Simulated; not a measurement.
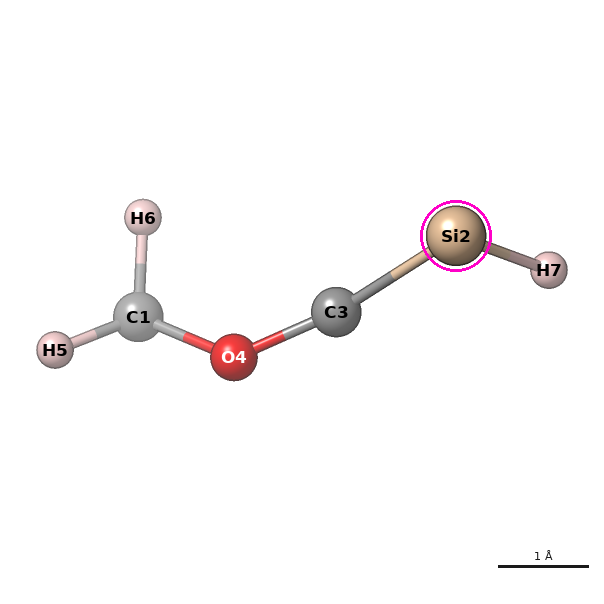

Orthographic view. Distant atoms are faded towards the background colour. The species has charge −1 and is a spin singlet. The computed structure is the end point of a PBE-D4/def2-SVPD optimisation. No frequency run is at hand to confirm it as a minimum.

Name the neighbours of the circled atom.

The circled atom is Si2; it is bonded to C3, H7.

Which atom is nearest the viewer?

Si2, 1.1 Å in front of the mean position.

Which two atoms are farthest apart in space?

H5 and H7, 5.58 Å.

What is the shortest path along bonds from the circled atom to H5?

Si2–C3–O4–C1–H5, 4 bonds; through space the two are 4.82 Å apart.

Timing: the calculation behind this (7 atoms in its input) took 37 s of wall time on 2 threads of Arm Neoverse V2. The host was shared, and the program was a development build.
